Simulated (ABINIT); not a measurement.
CsH: dielectric calculation (part 1 of 3)

System: CsH (Cmcm, 4 atoms in the cell).
Method: Kohn-Sham DFT of a periodic cell, LDA, PseudoDojo NC SR LDA v0.4.1 standard, no spin polarisation (ABINIT 10.8.3).

The structure was built on a prototype by a generator; it need not be a known phase.

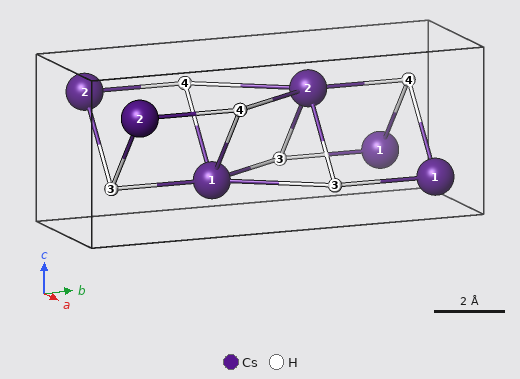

Fig. 1: The structure as given in the input (ball-and-stick view of the cell 2 times as large as that of the calculation, set on its symmetry axes, seen slightly off an axis; atoms are numbered from 1 in the order of the input). An atom can appear more than once, as a periodic image.

### Input
```
# Datasets
ndtset 3

# Pseudopotentials
pp_dirpath "./"
pseudos "Cs.upf, H.upf"

# Structure
acell 12.2478076837 12.2478076837 9.3351147748
rprim
     0.3169506817    -0.9484420200     0.0000000000
     0.3169506817     0.9484420200     0.0000000000
     0.0000000000     0.0000000000     1.0000000000
ntypat 2
znucl 55 1
natom 4
typat 1 1 2 2
chkprim 0
chksymtnons 0
tolsym 1.0e-6
xred
   0.1229300000   0.8770700000            1/4
   0.8770700000   0.1229300000            3/4
   0.3789000000   0.6211000000            1/4
   0.6211000000   0.3789000000            3/4

# Plane-wave basis
ecut 28.0

# k points
ngkpt 4 4 4
nshiftk 1
shiftk 0.0 0.0 0.0

# Exchange and correlation
ixc 7

# Bands and occupations
nband 10
occopt 1

# SCF cycle
nstep 80
diemac 6.0

# Output
prteig 0
prtebands 0
prtwf 0
prtden 0
prtpot 0

# Dataset 1: ground state
kptopt1 1
tolvrs1 1.0e-15
prtwf1 1

# Dataset 2: derivatives of the wave functions by k
iscf2 -3
rfelfd2 2
rfdir2 1 1 1
getwfk2 1
kptopt2 2
nqpt2 1
qpt2 0.0 0.0 0.0
tolwfr2 1.0e-18
prtwf2 1

# Dataset 3: response at q = 0 to electric field
rfelfd3 3
rfdir3 1 1 1
getwfk3 1
getddk3 2
kptopt3 2
nqpt3 1
qpt3 0.0 0.0 0.0
tolvrs3 1.0e-8
```

### File mrgddb.in
```
merged_DDB
CsH
2
runo_DS1_DDB
runo_DS3_DDB
```

### File anaddb.abi
```
ddb_filepath "merged_DDB"
output_file "anaddb.abo"
outdata_prefix "ana"
asr 1
chneut 1
dipdip 1
dieflag 2
enunit 0
```

Launch command:
```bash
abinit run.abi > log 2>&1
mrgddb < mrgddb.in > mrgddb.log 2>&1
anaddb anaddb.abi > anaddb.log 2>&1
```

### Output
```
.Version 10.8.3 of ABINIT
 DATASET    1 : space group Cm c m (# 63); Bravais oC (1-face-center ortho.)
================================================================================
 Values of the parameters that define the memory need for DATASET  1.
     intxc =       0    ionmov =       0      iscf =       7    lmnmax =       8
     lnmax =       8     mgfft =      60  mpssoang =       4    mqgrid =    3001
     natom =       4  nloc_mem =       1    nspden =       1   nspinor =       1
    nsppol =       1      nsym =       8    n1xccc =    2501    ntypat =       2
    occopt =       1   xclevel =       1
       mpw =        5980          nfft =      172800          nkpt =          21
================================================================================
================================================================================

 DATASET    2 : space group Cm c m (# 63); Bravais oC (1-face-center ortho.)
================================================================================
 Values of the parameters that define the memory need for DATASET  2 (RF).
     intxc =       0      iscf =      -3    lmnmax =       8     lnmax =       8
     mgfft =      60  mpssoang =       4    mqgrid =    3001     natom =       4
  nloc_mem =       1    nspden =       1   nspinor =       1    nsppol =       1
      nsym =       8    n1xccc =    2501    ntypat =       2    occopt =       1
   xclevel =       1
      nfft =      172800          nkpt =          36
================================================================================
================================================================================

 DATASET    3 : space group Cm c m (# 63); Bravais oC (1-face-center ortho.)
================================================================================
 Values of the parameters that define the memory need for DATASET  3 (RF).
     intxc =       0      iscf =       7    lmnmax =       8     lnmax =       8
     mgfft =      60  mpssoang =       4    mqgrid =    3001     natom =       4
  nloc_mem =       1    nspden =       1   nspinor =       1    nsppol =       1
      nsym =       8    n1xccc =    2501    ntypat =       2    occopt =       1
   xclevel =       1
      nfft =      172800          nkpt =          36
================================================================================
================================================================================

--------------------------------------------------------------------------------
------------- Echo of variables that govern the present computation ------------
--------------------------------------------------------------------------------
 -outvars: echo values of preprocessed input variables --------
            acell      1.2247807684E+01  1.2247807684E+01  9.3351147748E+00 Bohr
              amu      1.32905430E+02  1.00794000E+00
          chkprim           0
      chksymtnons           0
           diemac      6.00000000E+00
             ecut      2.80000000E+01 Hartree
           getddk1          0
           getddk2          0
           getddk3          2
           getwfk1          0
           getwfk2          1
           getwfk3          1
             iscf1          7
             iscf2         -3
             iscf3          7
              ixc           7
           jdtset        1    2    3
           kptopt1          1
           kptopt2          2
           kptopt3          2
         kptrlatt        4    0    0      0    4    0      0    0    4
          kptrlen      3.10556080E+01
            natom           4
            nband1         10
            nband2         10
            nband3         10
           ndtset           3
            ngfft          60      60      48
             nkpt1         21
             nkpt2         36
             nkpt3         36
             nqpt1          0
             nqpt2          1
             nqpt3          1
            nstep          80
             nsym           8
           ntypat           2
        optdriver1          0
        optdriver2          1
        optdriver3          1
           prtden           0
        prtebands           0
           prteig           0
            prtwf1          1
            prtwf2          1
            prtwf3          0
           rfelfd1          0
           rfelfd2          2
           rfelfd3          3
            rprim      3.1695068170E-01 -9.4844202000E-01  0.0000000000E+00
                       3.1695068170E-01  9.4844202000E-01  0.0000000000E+00
                       0.0000000000E+00  0.0000000000E+00  1.0000000000E+00
          spgroup          63
           tolsym      1.00000000E-06
           tolvrs1     1.00000000E-15
           tolvrs2     0.00000000E+00
           tolvrs3     1.00000000E-08
           tolwfr1     0.00000000E+00
           tolwfr2     1.00000000E-18
           tolwfr3     0.00000000E+00
            typat      1  1  2  2
           xangst      2.0542399988E+00  4.6357739906E+00  1.2349824992E+00
                       2.0542399988E+00 -4.6357739906E+00  3.7049474975E+00
                       2.0542399988E+00  1.4888276189E+00  1.2349824992E+00
                       2.0542399988E+00 -1.4888276189E+00  3.7049474975E+00
            xcart      3.8819509947E+00  8.7603432239E+00  2.3337786937E+00
                       3.8819509947E+00 -8.7603432239E+00  7.0013360811E+00
                       3.8819509947E+00  2.8134764484E+00  2.3337786937E+00
                       3.8819509947E+00 -2.8134764484E+00  7.0013360811E+00
             xred      1.2293000000E-01  8.7707000000E-01  2.5000000000E-01
                       8.7707000000E-01  1.2293000000E-01  7.5000000000E-01
                       3.7890000000E-01  6.2110000000E-01  2.5000000000E-01
                       6.2110000000E-01  3.7890000000E-01  7.5000000000E-01
            znucl       55.00000    1.00000

================================================================================

 chkinp: Checking input parameters for consistency, jdtset=   1.

 chkinp: Checking input parameters for consistency, jdtset=   2.

 chkinp: Checking input parameters for consistency, jdtset=   3.

================================================================================
== DATASET  1 ==================================================================

--- !DatasetInfo
iteration_state: {dtset: 1, }
dimensions: {natom: 4, nkpt: 21, mband: 10, nsppol: 1, nspinor: 1, nspden: 1, mpw: 5980, }
cutoff_energies: {ecut:  28.0, pawecutdg:  -1.0, }
electrons: {nelect:   2.00000000E+01, charge:   0.00000000E+00, occopt:   1.00000000E+00, tsmear:   1.00000000E-02, }
meta: {optdriver: 0, ionmov: 0, optcell: 0, iscf: 7, paral_kgb: 0, }
...

 Exchange-correlation functional for the present dataset will be:
  LDA: Perdew-Wang 92 LSD fit to Ceperley-Alder data - ixc=7
  J.P.Perdew and Y.Wang, PRB 45, 13244 (1992)

 Real(R)+Recip(G) space primitive vectors, cartesian coordinates (Bohr,Bohr^-1):
 R(1)=  3.8819510-11.6163355  0.0000000  G(1)=  0.1288012 -0.0430428  0.0000000
 R(2)=  3.8819510 11.6163355  0.0000000  G(2)=  0.1288012  0.0430428  0.0000000
 R(3)=  0.0000000  0.0000000  9.3351148  G(3)=  0.0000000  0.0000000  0.1071224
 Unit cell volume ucvol=  8.4191617E+02 bohr^3
 Angles (23,13,12)=  9.00000000E+01  9.00000000E+01  1.43042770E+02 degrees

 getcut: wavevector=  0.0000  0.0000  0.0000  ngfft=  60  60  48
         ecut(hartree)=     28.000   => boxcut(ratio)=   2.05660

--- Pseudopotential description ------------------------------------------------
- pspini: atom type   1  psp file is ./Cs.upf
  55.00000   9.00000  201201                  znucl, zion, pspdat
12 -1012 3 -1 2328                            pspcod,pspxc,lmax,lloc,mmax
     nproj     2     2     2     2

- pspini: atom type   2  psp file is ./H.upf
   1.00000   1.00000  180309                  znucl, zion, pspdat
12 -1012 1 -1 1180                            pspcod,pspxc,lmax,lloc,mmax
     nproj     2     1     0     0

   8.81666099E+02                                ecore*ucvol(ha*bohr**3)
--------------------------------------------------------------------------------

================================================================================

--- !BeginCycle
iteration_state: {dtset: 1, }
solver: {iscf: 7, nstep: 80, nline: 4, wfoptalg: 0, }
tolerances: {tolvrs: 1.00E-15, }
...

     iter   Etot(hartree)      deltaE(h)  residm     vres2
 ETOT  1  -47.995747280646    -4.800E+01 4.649E-02 4.336E+02
 ETOT  2  -48.047839801772    -5.209E-02 1.259E-05 1.002E+01
 ETOT  3  -48.049828731093    -1.989E-03 9.809E-06 9.934E-01
 ETOT  4  -48.049897420669    -6.869E-05 9.491E-07 5.331E-03
 ETOT  5  -48.049897965544    -5.449E-07 2.991E-08 3.283E-04
 ETOT  6  -48.049898005795    -4.025E-08 1.329E-09 3.073E-05
 ETOT  7  -48.049898008111    -2.317E-09 1.116E-10 1.321E-06
 ETOT  8  -48.049898008265    -1.539E-10 8.565E-12 6.587E-08
 ETOT  9  -48.049898008273    -8.157E-12 6.453E-13 3.154E-09
 ETOT 10  -48.049898008274    -7.248E-13 7.769E-14 1.196E-10
 ETOT 11  -48.049898008275    -8.384E-13 5.333E-15 8.837E-12
 ETOT 12  -48.049898008274     6.253E-13 6.229E-16 7.374E-13
 ETOT 13  -48.049898008275    -2.416E-13 3.753E-17 8.099E-15
 ETOT 14  -48.049898008275    -2.842E-14 4.593E-18 9.186E-16

 At SCF step   14       vres2   =  9.19E-16 < tolvrs=  1.00E-15 =>converged.

 Cartesian components of stress tensor (hartree/bohr^3)
  sigma(1 1)=  6.01663743E-05  sigma(3 2)=  0.00000000E+00
  sigma(2 2)=  6.33855962E-05  sigma(3 1)=  0.00000000E+00
  sigma(3 3)=  6.13935461E-05  sigma(2 1)=  0.00000000E+00

--- !ResultsGS
iteration_state: {dtset: 1, }
comment   : Summary of ground state results
lattice_vectors:
- [  3.8819510, -11.6163355,   0.0000000, ]
- [  3.8819510,  11.6163355,   0.0000000, ]
- [  0.0000000,   0.0000000,   9.3351148, ]
lattice_lengths: [  12.24781,   12.24781,    9.33511, ]
lattice_angles: [ 90.000,  90.000, 143.043, ] # degrees, (23, 13, 12)
lattice_volume:   8.4191617E+02
convergence: {deltae: -2.842E-14, res2:  9.186E-16, residm:  4.593E-18, diffor: null, }
etotal    :  -4.80498980E+01
entropy   :   0.00000000E+00
fermie    :   6.81639628E-02
cartesian_stress_tensor: # hartree/bohr^3
- [  6.01663743E-05,   0.00000000E+00,   0.00000000E+00, ]
- [  0.00000000E+00,   6.33855962E-05,   0.00000000E+00, ]
- [  0.00000000E+00,   0.00000000E+00,   6.13935461E-05, ]
pressure_GPa:  -1.8138E+00
xred      :
- [  1.2293E-01,   8.7707E-01,   2.5000E-01, Cs]
- [  8.7707E-01,   1.2293E-01,   7.5000E-01, Cs]
- [  3.7890E-01,   6.2110E-01,   2.5000E-01,  H]
- [  6.2110E-01,   3.7890E-01,   7.5000E-01,  H]
cartesian_forces: # hartree/bohr
- [ -1.59532725E-19,   9.64037035E-04,  -0.00000000E+00, ]
- [ -6.06047371E-20,  -9.64037035E-04,  -0.00000000E+00, ]
- [  1.21925833E-19,   1.17817940E-04,  -0.00000000E+00, ]
- [  9.82116290E-20,  -1.17817940E-04,  -0.00000000E+00, ]
force_length_stats: {min:   1.17817940E-04, max:   9.64037035E-04, mean:   5.40927487E-04, }
...

 Integrated electronic density in atomic spheres:
 ------------------------------------------------
 Atom  Sphere_radius  Integrated_density
    1        2.00000          4.47734913
    2        2.00000          4.47734913
    3        2.00000          1.06831046
    4        2.00000          1.06831046
================================================================================

 ----iterations are completed or convergence reached----

 Mean square residual over all n,k,spin=   34.631E-20; max=  45.934E-19
 reduced coordinates (array xred) for    4 atoms
       0.122930000000      0.877070000000      0.250000000000
       0.877070000000      0.122930000000      0.750000000000
       0.378900000000      0.621100000000      0.250000000000
       0.621100000000      0.378900000000      0.750000000000
 rms dE/dt=  6.5136E-03; max dE/dt=  1.1199E-02; dE/dt below (all hartree)
    1       0.011198577593     -0.011198577593      0.000000000000
    2      -0.011198577593      0.011198577593      0.000000000000
    3       0.001368612715     -0.001368612715      0.000000000000
    4      -0.001368612715      0.001368612715      0.000000000000

 cartesian coordinates (angstrom) at end:
    1      2.05423999883285     4.63577399062073     1.23498249915919
    2      2.05423999883285    -4.63577399062073     3.70494749747756
    3      2.05423999883285     1.48882761891471     1.23498249915919
    4      2.05423999883285    -1.48882761891471     3.70494749747756

 cartesian forces (hartree/bohr) at end:
    1     -0.00000000000000     0.00096403703484    -0.00000000000000
    2     -0.00000000000000    -0.00096403703484    -0.00000000000000
    3      0.00000000000000     0.00011781794005    -0.00000000000000
    4      0.00000000000000    -0.00011781794005    -0.00000000000000
 frms,max,avg= 3.9649474E-04 9.6403703E-04   0.000E+00  0.000E+00  0.000E+00 h/b

 cartesian forces (eV/Angstrom) at end:
    1     -0.00000000000000     0.04957277748863    -0.00000000000000
    2     -0.00000000000000    -0.04957277748863    -0.00000000000000
    3      0.00000000000000     0.00605844206729    -0.00000000000000
    4      0.00000000000000    -0.00605844206729    -0.00000000000000
 frms,max,avg= 2.0388579E-02 4.9572777E-02   0.000E+00  0.000E+00  0.000E+00 e/A
 length scales= 12.247807683700 12.247807683700  9.335114774800 bohr
              =  6.481260705340  6.481260705340  4.939929996637 angstroms
 Fermi (or HOMO) energy (hartree) =   0.06816   Average Vxc (hartree)=  -0.29061
 Eigenvalues (hartree) for nkpt=  21  k points:
 kpt#   1, nband= 10, wtk=  0.01563, kpt=  0.0000  0.0000  0.0000 (reduced coord)
  -0.72669   -0.72013   -0.25823   -0.24400   -0.22208   -0.22154   -0.22065   -0.22001
   0.00145    0.03134
 prteigrs : prtvol=0 or 1, do not print more k-points.

--- !EnergyTerms
iteration_state     : {dtset: 1, }
comment             : Components of total free energy in Hartree
kinetic             :  1.12761487963418E+01
hartree             :  6.24988630195670E+00
xc                  : -1.43703811959894E+01
Ewald energy        : -3.30723772981287E+01
psp_core            :  1.04721364092292E+00
local_psp           : -2.57886516576528E+01
non_local_psp       :  6.60826340427496E+00
total_energy        : -4.80498980082746E+01
total_energy_eV     : -1.30750433378315E+03
band_energy         : -5.54775717220400E+00
...

 Cartesian components of stress tensor (hartree/bohr^3)
  sigma(1 1)=  6.01663743E-05  sigma(3 2)=  0.00000000E+00
  sigma(2 2)=  6.33855962E-05  sigma(3 1)=  0.00000000E+00
  sigma(3 3)=  6.13935461E-05  sigma(2 1)=  0.00000000E+00

-Cartesian components of stress tensor (GPa)         [Pressure= -1.8138E+00 GPa]
- sigma(1 1)=  1.77015585E+00  sigma(3 2)=  0.00000000E+00
- sigma(2 2)=  1.86486863E+00  sigma(3 1)=  0.00000000E+00
- sigma(3 3)=  1.80626049E+00  sigma(2 1)=  0.00000000E+00

================================================================================
== DATASET  2 ==================================================================

--- !DatasetInfo
iteration_state: {dtset: 2, }
dimensions: {natom: 4, nkpt: 36, mband: 10, nsppol: 1, nspinor: 1, nspden: 1, mpw: 5980, }
cutoff_energies: {ecut:  28.0, pawecutdg:  -1.0, }
electrons: {nelect:   2.00000000E+01, charge:   0.00000000E+00, occopt:   1.00000000E+00, tsmear:   1.00000000E-02, }
meta: {optdriver: 1, rfelfd: 2, }
...

 mkfilename : getwfk/=0, take file _WFK from output of DATASET   1.

 Exchange-correlation functional for the present dataset will be:
  LDA: Perdew-Wang 92 LSD fit to Ceperley-Alder data - ixc=7
  J.P.Perdew and Y.Wang, PRB 45, 13244 (1992)

 Real(R)+Recip(G) space primitive vectors, cartesian coordinates (Bohr,Bohr^-1):
 R(1)=  3.8819510-11.6163355  0.0000000  G(1)=  0.1288012 -0.0430428  0.0000000
 R(2)=  3.8819510 11.6163355  0.0000000  G(2)=  0.1288012  0.0430428  0.0000000
 R(3)=  0.0000000  0.0000000  9.3351148  G(3)=  0.0000000  0.0000000  0.1071224
 Unit cell volume ucvol=  8.4191617E+02 bohr^3
 Angles (23,13,12)=  9.00000000E+01  9.00000000E+01  1.43042770E+02 degrees
 setup1 : take into account q-point for computing boxcut.

 getcut: wavevector=  0.0000  0.0000  0.0000  ngfft=  60  60  48
         ecut(hartree)=     28.000   => boxcut(ratio)=   2.05660
--------------------------------------------------------------------------------

 ==>  initialize data related to q vector <==

 The list of irreducible perturbations for this q vector is:
    1)    idir= 1    ipert=   5
    2)    idir= 2    ipert=   5
    3)    idir= 3    ipert=   5
```

The ABINIT run behind this (4 atoms in its input) took 6.7 min of wall time on one thread of Intel Xeon 6975P-C (Granite Rapids). The host was shared with other jobs, which can slow a run.
